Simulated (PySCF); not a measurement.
# C$_{6}$H$_{14}$N$_{2}$OSi: what the fields show

The calculation's input:

```
{"job": {"kind": "nmr", "xc": "PBE0", "basis": "pcSseg-1"}, "charge": 0, "multiplicity": 1}
C     -2.280807     0.687416     1.507357
C     -2.113182    -0.194765     0.533862
Si    -1.328919     0.202457    -1.143169
O     -0.808243     1.734564    -1.208695
N      0.022071    -0.849398    -1.447974
C     -0.095153    -2.274973    -1.293512
C      1.368589    -0.323238    -1.329423
C      1.658641     0.007321     0.103433
N      1.448756     1.166535     0.541539
C      1.597198     1.464649     1.931475
H     -1.997789     1.719728     1.375944
H     -2.714567     0.435184     2.464484
H     -2.429179    -1.215769     0.716256
H     -2.268797     0.075532    -2.252807
H     -0.027768     1.954849    -0.687577
H     -1.113871    -2.568030    -1.535829
H      0.586474    -2.785745    -1.980103
H      0.126123    -2.615682    -0.274129
H      1.436906     0.585769    -1.929961
H      2.081833    -1.060771    -1.709035
H      1.966463    -0.824815     0.753848
H      0.624207     1.773079     2.316940
H      1.967810     0.617606     2.524243
H      2.281470     2.308262     2.030388
```

Run with:

```sh
OMP_NUM_THREADS=1 python probes_run.py task.json out
```

Geometry: GFN2-xTB.

Level of theory: PBE0/pcSseg-1, SCF density, gas phase, non-relativistic in PySCF.

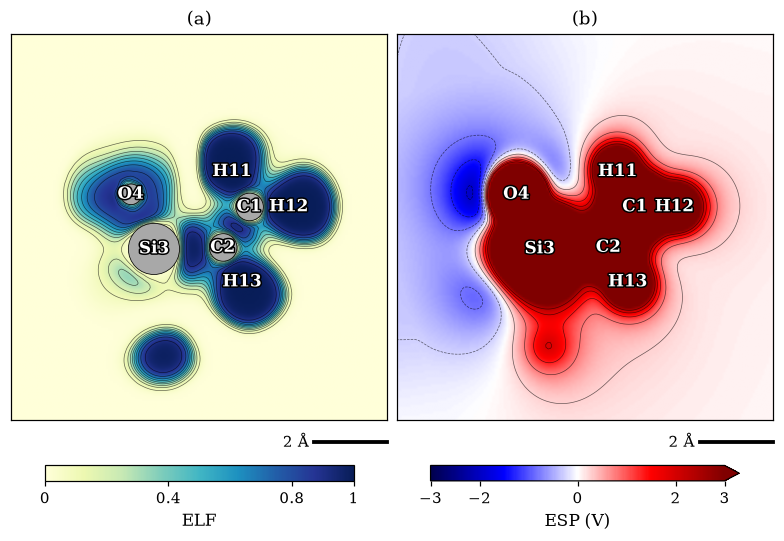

Figure 1. (a) electron localisation function; (b) molecular electrostatic potential on the plane of atoms C2, Si3 and O4. Grey discs cover the atomic cores in the ELF map.

> Interpret the plot.

The plane passes through C, Si, O and H nuclei. C–C (1.32 Å): the ELF peaks at about 0.90 between the atoms: a short, multiple covalent bond. Si–O (1.62 Å): the ELF peaks at about 0.90 between the atoms, as expected for a short, strongly polar bond. C–Si (1.89 Å): the ELF peaks at about 1 between the atoms; a shared electron pair. The ELF also peaks beside O4, away from the bonds: lone-pair regions. In this plane, outside the dense part of the molecule, the potential is most negative (−2.0 V) near O4.

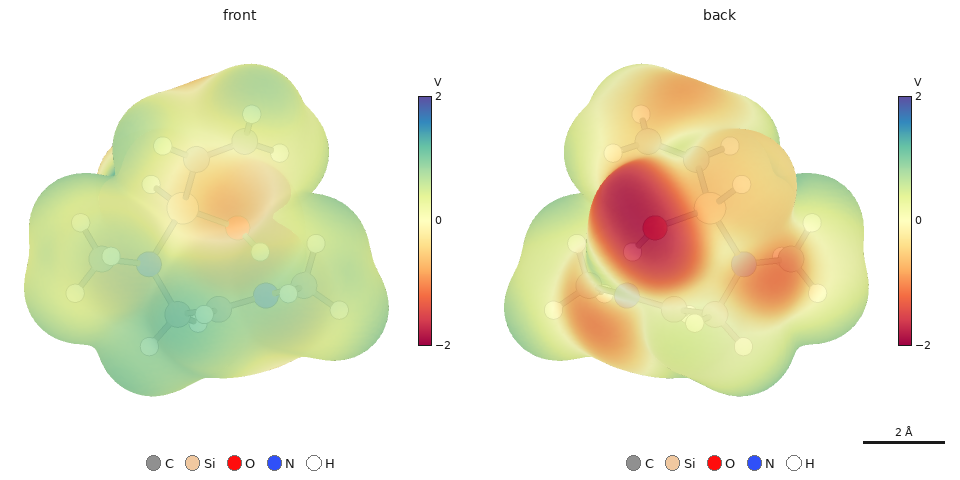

Figure 2. The molecular electrostatic potential painted on the density surface at 0.002 e/bohr³, seen from the front and from behind; red is negative and blue positive.

> Where is the surface potential most negative and most positive?

The most negative region (about −1.8 V, or −42 kcal/mol for a unit charge) lies over O4, the most positive (about +1.1 V, or +25 kcal/mol for a unit charge) over Si3 and H21. O4 is a likely acceptor of a hydrogen bond.

The PBE0/pcSseg-1 NMR shielding run behind this (24 atoms in its input) took 2.1 min of wall time on one thread of Arm Neoverse N1, with a peak memory of 1.2 GiB. The host was shared with other jobs, which can slow a run.
